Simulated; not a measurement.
# Calculations on BSiH4S

## 1. Relaxation

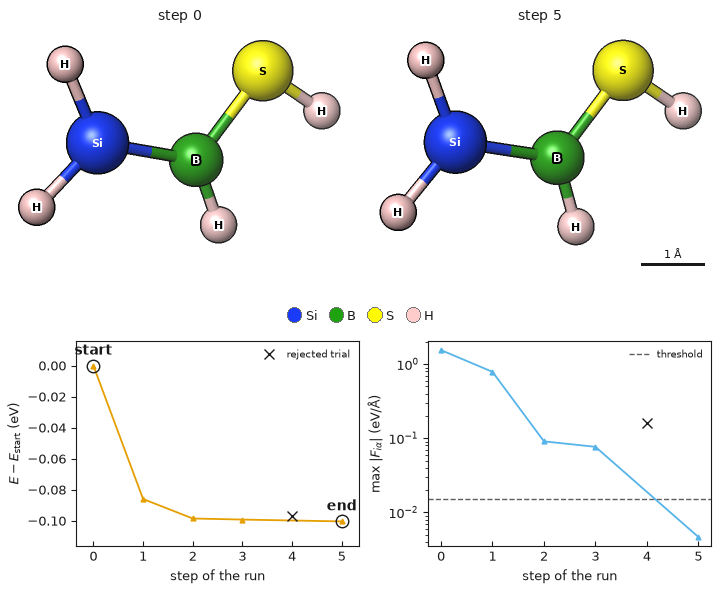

First and last geometry of a relaxation of BSiH4S (multiplicity 2), with the history of the run. The picture is a ball-and-stick view, seen at a tilt.

The run was meant to prepare an end point of a later path (torsion) calculation, from a guessed geometry; whether the relaxed structure still is that end point isn't judged here.

Theory: UKS PBE0-D4/def2-SVP.

The input:
```yaml
crystal:
  periodic: [false, false, false]
  atoms:
    - { symbol: Si, position_ang: [-1.15039, 0.41992, -0.62162] }
    - { symbol: B, position_ang: [0.23169, -0.19963, 0.50186] }
    - { symbol: S, position_ang: [1.92398, -0.32732, -0.16029] }
    - { symbol: H, position_ang: [-2.5626, 0.56465, -0.25292] }
    - { symbol: H, position_ang: [-1.05562, 0.84361, -2.02107] }
    - { symbol: H, position_ang: [0.08666, -0.5225, 1.62068] }
    - { symbol: H, position_ang: [2.52628, -0.77872, 0.93335] }
magnetization:
  spin_polarized: true
  initial_magnetization: 1
basis:
  gaussian: { orbitals: def2-SVP }
hamiltonian:
  xc: pbe0
  dispersion: d4
relax:
  f_tol: 0.015
  max_steps: 40
```

Command:
```bash
dft run input.yaml --threads 1 --pin off --max-ram 2048MiB --backend cpu --events-out ev --progress --plain --runs-dir out
```

**What do the curves and the structures tell?**

It converged. The largest move after the best rigid fit is that of H4, 0.088 Å. Largest moves by element: H 0.088 Å, Si 0.041 Å, B 0.040 Å, S 0.008 Å. Among the contacts that change: Si1–B2 1.886 → 1.941 Å, B2–S3 1.822 → 1.787 Å, B2–H6 1.173 → 1.206 Å, S3–H7 1.328 → 1.352 Å. Among the angles between lasting bonds that change: H4–Si1–H5 105.9° → 112.9°, Si1–B2–H6 124.6° → 119.6°, S3–B2–H6 116.2° → 120.2°. Over 4 accepted moves (5 points after the start) the energy falls by 0.100 eV. The largest force component goes from 1.5 to 0.0047 eV/Å. The line search rejected the trial step at point 4 of the run, counted from 0.

## 2. Relaxation

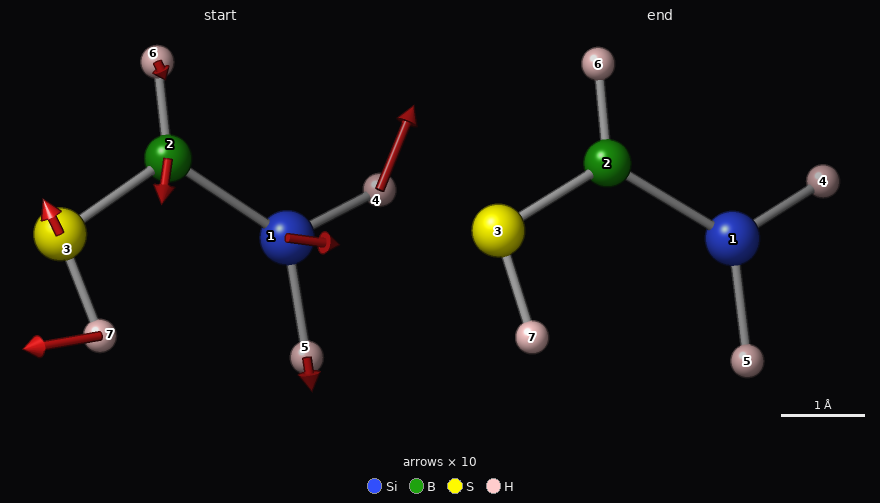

The structure of BSiH4S (multiplicity 2) before (left) and after (right) a relaxation, at one scale. The red arrows give the displacements, 10 times their true length.

A ball-and-stick model, seen at a tilt.

The run was meant to prepare an end point of a later path (torsion) calculation, from a guessed geometry; whether the relaxed structure still is that end point isn't judged here.

Level of theory: UKS PBE0-D4/def2-SVP.

The input:
```yaml
crystal:
  periodic: [false, false, false]
  atoms:
    - { symbol: Si, position_ang: [-1.15039, 0.41992, -0.62162] }
    - { symbol: B, position_ang: [0.23169, -0.19963, 0.50186] }
    - { symbol: S, position_ang: [1.92398, -0.32732, -0.16029] }
    - { symbol: H, position_ang: [-2.5626, 0.56465, -0.25292] }
    - { symbol: H, position_ang: [-1.05562, 0.84361, -2.02107] }
    - { symbol: H, position_ang: [0.08666, -0.5225, 1.62068] }
    - { symbol: H, position_ang: [1.68145, 0.09693, -1.3947] }
magnetization:
  spin_polarized: true
  initial_magnetization: 1
basis:
  gaussian: { orbitals: def2-SVP }
hamiltonian:
  xc: pbe0
  dispersion: d4
relax:
  f_tol: 0.015
  max_steps: 40
```

Launched with:
```bash
dft run input.yaml --threads 1 --pin off --max-ram 2048MiB --backend cpu --events-out ev --progress --plain --runs-dir out
```

Q: Describe what moved and what it gained.

A: H7 moves most after the best rigid fit: 0.12 Å. By element the largest moves are H 0.12 Å, Si 0.08 Å, B 0.06 Å, S 0.05 Å. Some distances before and after: Si1–B2 1.886 → 1.938 Å, B2–S3 1.822 → 1.784 Å, B2–H6 1.173 → 1.206 Å, S3–H7 1.328 → 1.354 Å. Bond angles that change, for instance: H4–Si1–H5 105.9° → 113.0°, Si1–B2–S3 119.2° → 124.7°, B2–Si1–H5 128.1° → 122.8°. After 5 geometry steps the energy has fallen by 0.113 eV. Largest force component: 1.4 eV/Å at the start, 0.0028 eV/Å at the end. Cost: 26 s on 1 thread of Arm Neoverse V1, on a shared host, peak memory 0.17 GiB.

## 3. Path

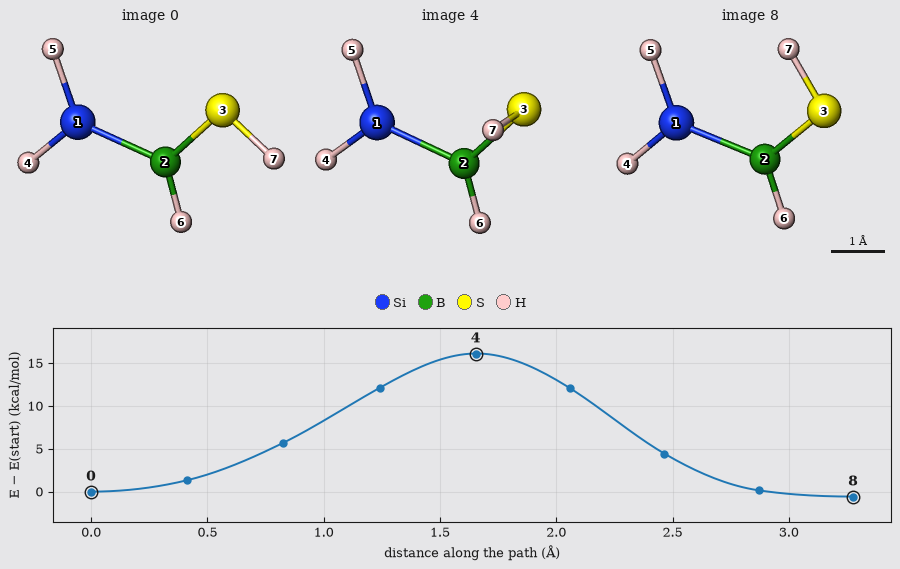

A nudged-elastic-band calculation for BSiH4S (multiplicity 2). Images are numbered from 0 (start) to 8 (end). A ball-and-stick model, seen at a tilt.

Theory: UKS PBE0-D4/def2-SVP.

The input:
```yaml
crystal:
  periodic: [false, false, false]
  atoms:
    - { symbol: Si, position_ang: [-1.177591, 0.431104, -0.650232] }
    - { symbol: B, position_ang: [0.266148, -0.203188, 0.482113] }
    - { symbol: S, position_ang: [1.929047, -0.321177, -0.162422] }
    - { symbol: H, position_ang: [-2.580629, 0.548557, -0.16807] }
    - { symbol: H, position_ang: [-1.016463, 0.848177, -2.071256] }
    - { symbol: H, position_ang: [0.034127, -0.517126, 1.622911] }
    - { symbol: H, position_ang: [2.545361, -0.786336, 0.946947] }
magnetization:
  spin_polarized: true
  initial_magnetization: 1
basis:
  gaussian: { orbitals: def2-SVP }
hamiltonian:
  xc: pbe0
  dispersion: d4
neb:
  order_check: false
  images: 7
  f_tol: 0.05
  max_iterations: 53
  initial_path: idpp
  final_atoms:
    - { symbol: Si, position_ang: [-0.99315744, 0.36089608, -0.54140341] }
    - { symbol: B, position_ang: [0.18105274, -0.30334407, 0.850498] }
    - { symbol: S, position_ang: [1.93262085, -0.57870426, 0.65570927] }
    - { symbol: H, position_ang: [-2.45329544, 0.58794827, -0.3663954] }
    - { symbol: H, position_ang: [-0.51079468, 0.70063904, -1.91127005] }
    - { symbol: H, position_ang: [-0.24645097, -0.56713306, 1.94728828] }
    - { symbol: H, position_ang: [2.09002494, -0.20029101, -0.63443568] }
```

Command:
```bash
dft run input.yaml --threads 1 --pin off --max-ram 2048MiB --backend cpu --events-out ev --progress --plain --runs-dir out
```

Read off the barrier and say what moves.

Answer. The motion is a rotation about the B2–S3 bond by about 180°. No bond forms or breaks between the ends. Bond angles that change up to the highest image, for instance: B2–S3–H7 98.7° → 93.7°, B2–Si1–H4 122.5° → 124.6°. Forward barrier 16.1 kcal/mol, backward barrier 16.7 kcal/mol, with image 4 at the top; the reaction energy is −0.6 kcal/mol. The band converged in 5 iterations. The largest component of the band force went from 1.6 to 0.039 eV/Å. The climbing image converged on the top of the path. Its vibrational analysis gives one imaginary mode (613i cm⁻¹), as a transition state must have.

The run took 2.6 min on 1 thread of Arm Neoverse V1, with other jobs on the host, peak memory 0.17 GiB.
